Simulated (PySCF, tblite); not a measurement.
**C₅H₁₁ClGe₂: geometry, infrared bands and NMR shifts**

Aim: predict the infrared bands and NMR shifts of C₅H₁₁ClGe₂ (`Cl[C@@H]1C=CC[C@H]1[GeH2][GeH3]`).

Computed with tblite 0.8.0 and PySCF 2.14.0, with density-fitted response routines of our own, on a single molecule in the gas phase. Atoms are numbered from 0 throughout.

## 1. Starting geometry

19 atoms, charge 0, multiplicity 1; geometry from: force field or distance geometry start.

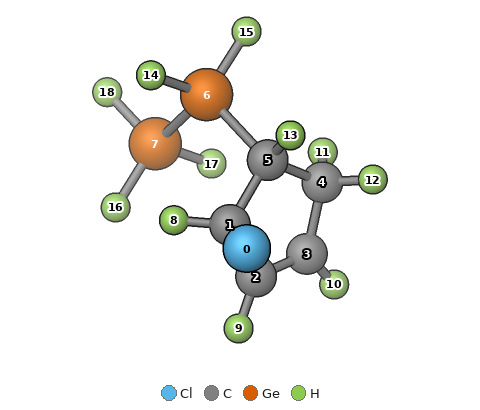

As it starts; chlorine blue, carbon grey, germanium orange, hydrogen green, atoms numbered; sticks join atoms by distance.

## 2. Geometry optimisation with GFN2-xTB

What the job is given:

```
{"job": {"kind": "relax", "xc": "GFN2-xTB", "basis": "xTB"}, "charge": 0, "multiplicity": 1}
Cl    -2.223000    -0.941500     2.274400
C     -0.918200    -0.206600     1.306800
C     -1.299600     1.154800     0.899300
C     -1.467200     1.265600    -0.420700
C     -1.211400    -0.028500    -1.105300
C     -0.704100    -0.967800    -0.011900
Ge     1.196800    -1.396000    -0.278100
Ge     2.488000     0.624800    -0.263800
H      0.010200    -0.167800     1.940700
H     -1.483600     1.980400     1.586700
H     -1.786600     2.167500    -0.910100
H     -0.479000     0.120400    -1.930300
H     -2.168500    -0.406500    -1.528200
H     -1.262800    -1.923500    -0.032800
H      1.674300    -2.313200     0.875800
H      1.371200    -2.119700    -1.621900
H      2.290600     1.344100     1.093900
H      1.983600     1.536800    -1.410400
H      3.979400     0.286000    -0.471700
```

Command:

```console
> OMP_NUM_THREADS=1 python probes_run.py task.json out
```

One launch serves the whole session: the jobs run in the order shown.

The program printed:

```text
step      E/eV     max force
  0    -671.79366    1.354
  1    -671.87007    0.885
  2    -671.91313    0.667
  3    -671.96384    0.492
  4    -671.98829    0.419
  5    -671.99646    0.307
  6    -672.00582    0.242
  7    -672.01031    0.221
  8    -672.01522    0.155
  9    -672.01800    0.138
 10    -672.02024    0.116
 11    -672.02240    0.134
 12    -672.02482    0.144
 13    -672.02650    0.103
 14    -672.02724    0.054
 15    -672.02760    0.042
 16    -672.02799    0.051
 17    -672.02851    0.066
 18    -672.02907    0.065
 19    -672.02959    0.060
 20    -672.03015    0.064
 21    -672.03097    0.077
 22    -672.03214    0.101
 23    -672.03358    0.126
 24    -672.03509    0.106
 25    -672.03663    0.116
 26    -672.03841    0.121
 27    -672.04095    0.136
 28    -672.04409    0.151
 29    -672.04646    0.118
 30    -672.04823    0.098
 31    -672.05024    0.105
 32    -672.05245    0.143
 33    -672.05520    0.169
 34    -672.05846    0.159
 35    -672.06140    0.163
 36    -672.06379    0.125
 37    -672.06577    0.098
 38    -672.06765    0.080
 39    -672.06892    0.084
 40    -672.06995    0.073
 41    -672.07061    0.057
 42    -672.07130    0.062
 43    -672.07205    0.062
 44    -672.07278    0.065
 45    -672.07337    0.057
 46    -672.07382    0.049
 47    -672.07422    0.044
 48    -672.07465    0.062
 49    -672.07517    0.065
 50    -672.07575    0.057
 51    -672.07635    0.061
 52    -672.07680    0.063
 53    -672.07709    0.049
 54    -672.07733    0.036
 55    -672.07760    0.036
 56    -672.07790    0.047
 57    -672.07824    0.052
 58    -672.07866    0.054
 59    -672.07923    0.076
 60    -672.07992    0.077
 61    -672.08059    0.061
 62    -672.08114    0.061
 63    -672.08168    0.058
 64    -672.08237    0.067
 65    -672.08321    0.078
 66    -672.08405    0.068
 67    -672.08475    0.063
 68    -672.08537    0.056
 69    -672.08596    0.064
 70    -672.08651    0.050
 71    -672.08684    0.038
 72    -672.08703    0.033
 73    -672.08718    0.030
 74    -672.08731    0.025
 75    -672.08740    0.019
 76    -672.08747    0.017
 77    -672.08754    0.022
 78    -672.08760    0.026
 79    -672.08765    0.020
 80    -672.08768    0.009
```

Relaxation path: (not every step is listed)

```csv
step,energy from step 0 (eV),largest force (eV/Å)
0,0.0000,1.3540
1,-0.0764,0.8853
2,-0.1195,0.6668
3,-0.1702,0.4924
4,-0.1946,0.4190
5,-0.2028,0.3072
6,-0.2122,0.2420
7,-0.2166,0.2207
8,-0.2216,0.1551
14,-0.2336,0.0537
20,-0.2365,0.0641
26,-0.2447,0.1214
32,-0.2588,0.1429
38,-0.2740,0.0805
44,-0.2791,0.0651
50,-0.2821,0.0570
56,-0.2842,0.0473
62,-0.2875,0.0608
68,-0.2917,0.0565
74,-0.2936,0.0255
75,-0.2937,0.0186
76,-0.2938,0.0175
77,-0.2939,0.0216
78,-0.2939,0.0263
79,-0.2940,0.0200
80,-0.2940,0.0085
```

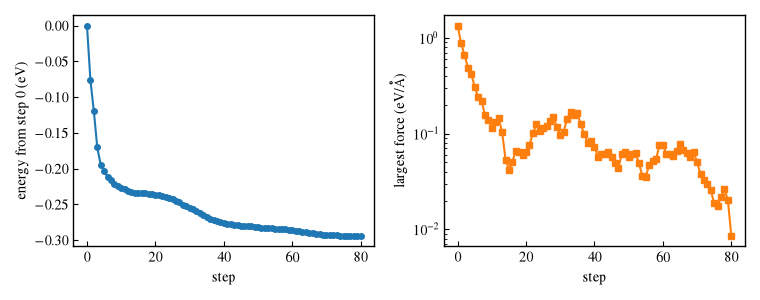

Energy and largest force along the relaxation.

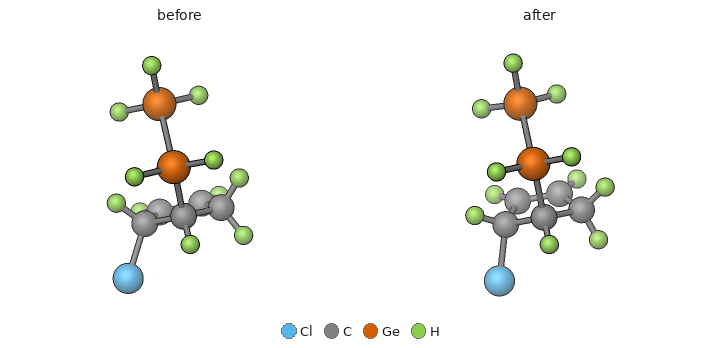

The geometry before (left) and after (right).

Distances of close pairs at the start and the end, largest changes first:

```csv
bond,before (Å),after (Å),change (Å)
Ge7–H17,1.549,1.497,-0.053
Ge7–H16,1.549,1.497,-0.053
Ge7–H18,1.543,1.500,-0.043
Ge6–H14,1.549,1.511,-0.038
Cl0–C1,1.783,1.817,+0.034
C1–H8,1.125,1.092,-0.033
C5–Ge6,1.967,1.995,+0.029
Ge6–H15,1.536,1.513,-0.023
```

The next job starts from the end point, and lists it.

## 3. Vibrational analysis with GFN2-xTB

What the job is given:

```
{"job": {"kind": "ir", "xc": "GFN2-xTB", "basis": "xTB"}, "charge": 0, "multiplicity": 1}
Cl    -2.601443    -0.682118     2.021136
C     -0.975330    -0.317075     1.298502
C     -0.968858     1.109991     0.870546
C     -1.176264     1.211355    -0.436103
C     -1.311640    -0.131190    -1.080516
C     -0.766206    -1.074278    -0.001696
Ge     1.197959    -1.308839    -0.263226
Ge     2.355983     0.770092    -0.253216
H     -0.265246    -0.570304     2.088609
H     -0.897123     1.916054     1.579675
H     -1.278759     2.127216    -0.992719
H     -0.758976    -0.202533    -2.022241
H     -2.365256    -0.330799    -1.298647
H     -1.271487    -2.039791     0.005418
H      1.719048    -2.251672     0.796896
H      1.401564    -2.060344    -1.560215
H      2.225726     1.517771     1.036603
H      1.895466     1.714361    -1.319438
H      3.831038     0.611353    -0.476828
```

The program printed:

```text
mode    cm-1     km/mol
  1      21.8      0.48
  2      61.7      0.69
  3      82.2      0.45
  4     123.2      0.09
  5     149.5      2.69
  6     183.8      0.20
  7     213.1      3.70
  8     259.3      1.44
  9     283.1      5.46
 10     318.9     34.36
 11     414.6     38.00
 12     421.6      3.79
 13     436.4      0.04
 14     566.3     29.71
 15     613.0    305.94
 16     622.5    263.47
 17     698.7    170.66
 18     716.0     70.39
 19     755.7     21.61
 20     785.7    326.89
 21     794.9     47.54
 22     854.3    159.47
 23     861.8    100.08
 24     867.4     30.76
 25     874.1     81.43
 26     943.1      3.95
 27     970.4      3.50
 28     974.6      9.68
 29    1025.0      1.82
 30    1081.9     12.73
 31    1098.9      5.14
 32    1107.0      2.65
 33    1169.1      8.16
 34    1192.3      0.65
 35    1203.8     36.87
 36    1235.0      3.10
 37    1278.3      2.17
 38    1300.2      1.98
 39    1462.3     12.34
 40    1666.1      4.10
 41    1874.1    277.05
 42    1945.4    227.53
 43    1948.6    438.44
 44    2029.3    545.14
 45    2044.6    500.73
 46    2921.3     34.52
 47    2922.9     19.18
 48    2946.1     22.54
 49    2968.8     30.14
 50    3110.0     11.86
 51    3127.2     19.03
```

Which atoms move in the most intense modes:

```csv
cm⁻¹,km/mol,atoms
613,305.9,H15 75 %
622,263.5,H14 66 %
786,326.9,"H16 17 %, H17 17 %, H18 16 %, H15 14 %"
1874,277.1,"H15 54 %, H14 43 %"
1945,227.5,"H18 43 %, H17 27 %, H16 23 %"
1949,438.4,"H14 55 %, H15 38 %"
2029,545.1,"H18 53 %, H17 27 %, H16 19 %"
2045,500.7,"H16 53 %, H17 44 %"
```

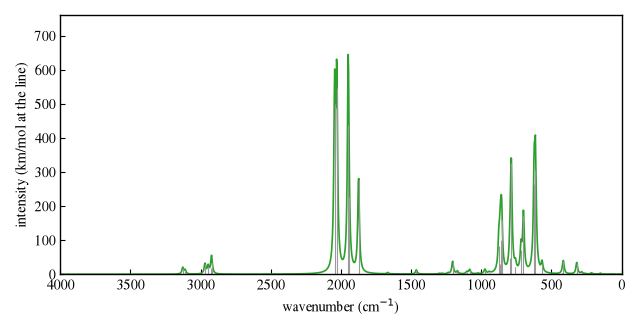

The infrared spectrum from these modes, unscaled. Lines are broadened to a width of 14 cm⁻¹ (Lorentzian).

## 4. NMR shieldings: PBE0/pcSseg-1

Same as in step 3 but for these lines:

```diff
@@ -1,2 +1,2 @@
-{"job": {"kind": "ir", "xc": "GFN2-xTB", "basis": "xTB"}, "charge": 0, "multiplicity": 1}
+{"job": {"kind": "nmr", "xc": "PBE0", "basis": "pcSseg-1"}, "charge": 0, "multiplicity": 1}
 Cl    -2.601443    -0.682118     2.021136
```

With the program's defaults for keys left out, this is: GIAO PBE0/pcSseg-1 NMR shielding, non-relativistic, gas phase.

The program printed:

```text
coarse grid: 74240 points
cycle   1  E = -4809.8400627178  dE = -3.680e-01  |g| = 1.203e+00  |ddm| = 4.191e+00
cycle   2  E = -4809.8114495770  dE =  2.861e-02  |g| = 1.180e+00  |ddm| = 1.250e+00
cycle   3  E = -4809.9378918864  dE = -1.264e-01  |g| = 1.228e-01  |ddm| = 8.018e-01
cycle   4  E = -4809.9398629547  dE = -1.971e-03  |g| = 4.940e-02  |ddm| = 1.489e-01
cycle   5  E = -4809.9404659029  dE = -6.029e-04  |g| = 1.122e-02  |ddm| = 5.548e-02
cycle   6  E = -4809.9404950036  dE = -2.910e-05  |g| = 3.441e-03  |ddm| = 1.289e-02
cycle   7  E = -4809.9404975723  dE = -2.569e-06  |g| = 1.094e-03  |ddm| = 3.846e-03
final grid: 152960 points
cycle   8  E = -4809.9404593330  dE =  2.117e-07  |g| = 1.624e-03  |ddm| = 4.713e-03
cycle   9  E = -4809.9404581659  dE =  1.167e-06  |g| = 2.693e-03  |ddm| = 4.375e-03
cycle  10  E = -4809.9404599854  dE = -1.819e-06  |g| = 2.312e-04  |ddm| = 2.712e-03
cycle  11  E = -4809.9404599974  dE = -1.208e-08  |g| = 3.286e-05  |ddm| = 2.366e-04
cycle  12  E = -4809.9404599977  dE = -2.337e-10  |g| = 1.010e-05  |ddm| = 4.428e-05
converged SCF energy = -4809.9404599977

GIAO shielding tensors (ppm)
atom      isotropic    diamagn.    paramagn.     s11        s22        s33       span
  0 Cl     740.106    1146.059    -405.953    502.568    654.324   1063.426    560.858
  1 C      113.694     244.069    -130.375     85.716    118.506    136.860     51.144
  2 C       44.705     253.748    -209.043    -66.404     56.174    144.346    210.751
  3 C       40.889     254.919    -214.029    -68.243     42.348    148.563    216.806
  4 C      148.456     248.491    -100.035    130.552    148.371    166.444     35.892
  5 C      148.806     249.080    -100.274    131.634    150.438    164.347     32.714
  6 Ge    1553.694    2754.562   -1200.868   1470.607   1508.192   1682.281    211.674
  7 Ge    1681.168    2754.797   -1073.629   1654.985   1683.487   1705.032     50.047
  8 H       26.952      29.987      -3.035     20.036     29.265     31.555     11.518
  9 H       25.626      31.740      -6.114     24.611     24.968     27.299      2.688
 10 H       25.553      31.293      -5.740     23.782     25.052     27.825      4.043
 11 H       29.496      30.790      -1.293     24.587     28.825     35.078     10.491
 12 H       28.384      28.947      -0.563     23.920     25.573     35.659     11.739
 13 H       29.294      31.870      -2.576     24.461     28.100     35.320     10.859
 14 H       27.888      29.267      -1.378     20.756     22.672     40.238     19.483
 15 H       27.975      29.242      -1.267     20.993     22.437     40.494     19.501
 16 H       28.803      28.902      -0.099     21.191     25.038     40.179     18.988
 17 H       28.879      28.904      -0.025     21.324     25.020     40.292     18.968
 18 H       28.570      28.395       0.174     21.010     22.112     42.588     21.579
```

It took 2.1 min on 1 thread of Arm Neoverse N1, shared host; peak memory 1.1 GiB.

Shifts follow as δ = σ(reference) − σ, with reference shieldings (ppm) from runs at the same level and on the same kind of geometry: 1H TMS 31.72, 13C TMS 186.9, 73Ge GeMe4 1331, 35Cl HCl 950. The references are single molecules in the gas phase. Atoms listed in one row are averaged.

```csv
atoms,environment,σ (ppm),δ (ppm)
C3,alkene CH,40.9,146.0
C2,alkene CH,44.7,142.2
C1,allylic sp3 CH bonded to Cl,113.7,73.2
C4,allylic sp3 CH2,148.5,38.5
C5,sp3 CH bonded to Ge,148.8,38.1
H10,hydrogen on an alkene CH,25.55,6.16
H9,hydrogen on an alkene CH,25.63,6.09
H8,hydrogen on an allylic sp3 CH bonded to Cl,26.95,4.77
H14,"hydrogen on a germanium bonded to C, Ge",27.89,3.83
H15,"hydrogen on a germanium bonded to C, Ge",27.97,3.74
H12,hydrogen on an allylic sp3 CH2,28.38,3.33
"H16, H17, H18",hydrogen on a germanium bonded to Ge,28.75,2.97
H13,hydrogen on an sp3 CH bonded to Ge,29.29,2.42
H11,hydrogen on an allylic sp3 CH2,29.50,2.22
Cl0,chlorine bonded to C,740,210
Ge6,"germanium bonded to C, Ge, 2 H",1554,-223
Ge7,"germanium bonded to Ge, 3 H",1681,-350
```

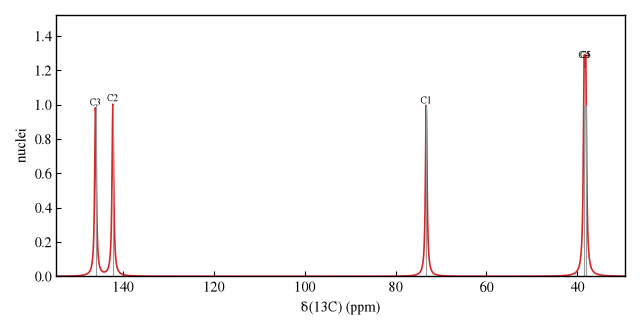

13C lines at the computed shifts, without couplings. Lines are broadened to a width of 0.43 ppm (Lorentzian).

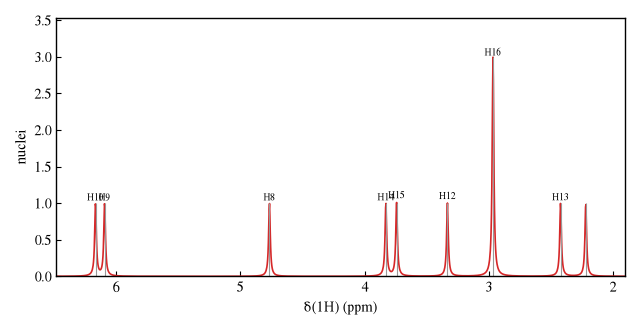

1H lines at the computed shifts, without couplings. Lines are broadened to a width of 0.02 ppm (Lorentzian).

The run also stored atomic charges by several schemes (e):

```csv
atoms,Mulliken,IAO,Hirshfeld,ESP fit
Cl0,-0.12,-0.15,-0.09,-0.17
C1,-0.21,-0.09,0.00,-0.08
C2,-0.04,-0.17,-0.06,-0.20
C3,-0.12,-0.13,-0.03,-0.12
C4,-0.10,-0.27,-0.07,-0.12
C5,-0.47,-0.32,-0.10,-0.15
Ge6,0.17,0.35,0.24,0.21
Ge7,0.02,0.20,0.19,0.08
```

IAO charges:

Cl0 -0.15; C1 -0.09; C2 -0.17; C3 -0.13; C4 -0.27; C5 -0.32; Ge6 0.35; Ge7 0.20; H8 0.15; H9 0.16; H10 0.16; H11 0.14; H12 0.16; H13 0.16; H14 -0.07; H15 -0.07; H16 -0.07; H17 -0.07; H18 -0.07

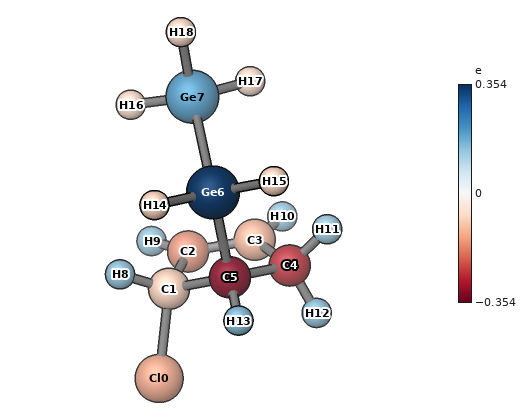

IAO charges, as colours on the atoms.

Mayer bond orders: Cl0–C1 0.97, C1–C2 0.99, C2–C3 1.82, C3–C4 1.03, C4–C5 0.98, C5–Ge6 0.84, Ge6–Ge7 0.91, C5–C1 0.95.

Ring of atoms C1, C2, C3, C4, C5: NICS(0) -3.6, NICS(1) -4.4, NICS(1)zz -10.2 ppm (means of both faces; NICS(1) differs between them: -5.8 and -3.0).

The two faces differ (NICS(1)zz -6.0 and -14.4 ppm).

## 5. Results

| quantity | value |
| --- | --- |
| strongest single infrared mode (GFN2-xTB) | 2029 cm⁻¹, 545 km/mol |
| zero-point energy (GFN2-xTB) | 82.2 kcal/mol |
| 13C shifts against TMS (PBE0/pcSseg-1) | 146.0, 142.2, 73.2, 38.5, 38.1 ppm |
| 1H shifts against TMS (PBE0/pcSseg-1, means over atoms taken as alike) | 6.16, 6.09, 4.77, 3.83, 3.74, 3.33, 2.97, 2.42, 2.22 ppm |
| 35Cl shifts against HCl (PBE0/pcSseg-1) | 210 ppm |
| 73Ge shifts against GeMe4 (PBE0/pcSseg-1) | -223, -350 ppm |

Over 80 steps the energy fell by 0.294 eV; of the close pairs, Ge7–H17 changed most, 1.549 to 1.497 Å. All 51 modes are real, so the xTB geometry is a minimum. The strongest single mode, at 2029 cm⁻¹, is spread over several atoms, H18, H17, H16 among them. GFN2-xTB is a fitted tight-binding method: band positions and strengths are rough. Its intensities can rank the bands wrongly. At PBE0/pcSseg-1: The widest tensor belongs to Cl0: span 561 ppm, with a paramagnetic part of -406 ppm. Spin-orbit coupling is left out, which matters for shieldings and couplings at and beside the heavy atoms.
